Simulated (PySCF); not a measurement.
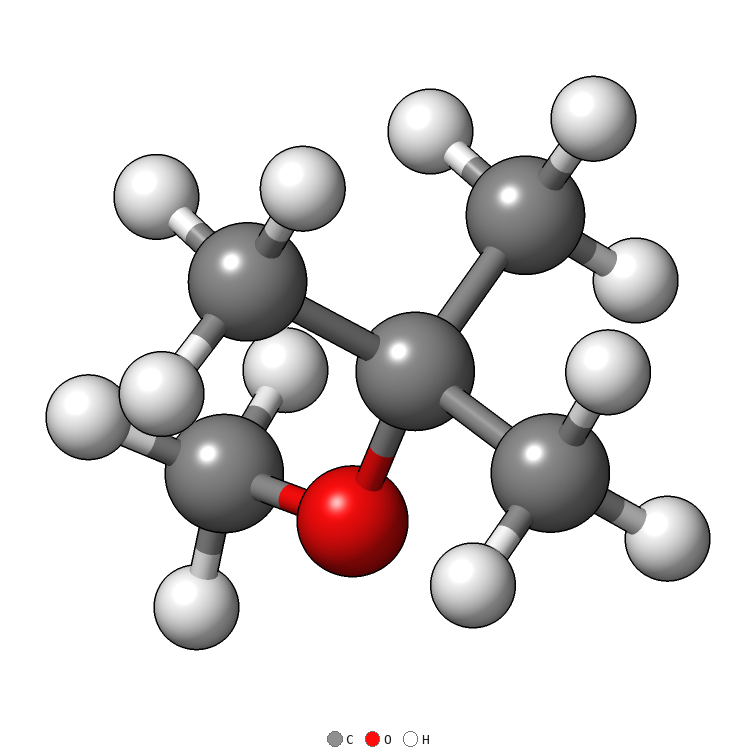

Simulated data, not a measurement (program: PySCF).

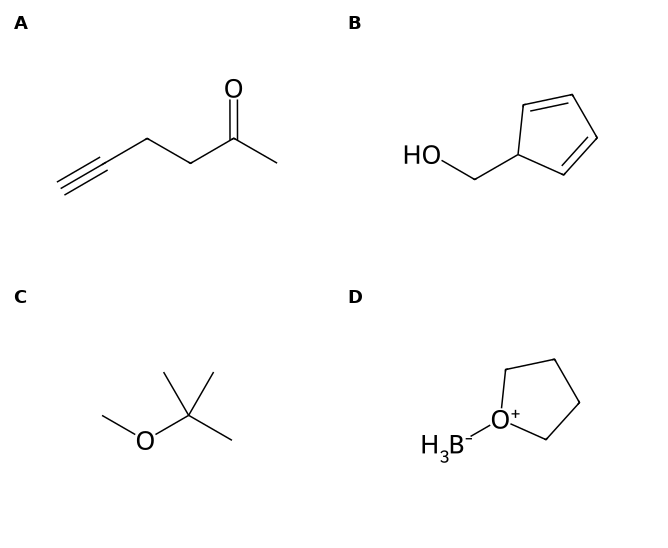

The first picture shows one of the molecules drawn in the second. Which?

Answer. C, `COC(C)(C)C`.

Cost: 3 timed runs behind this (inputs of 15 to 18 atoms) needed 40 to 54 s of wall time each, on one thread (processor not recorded).
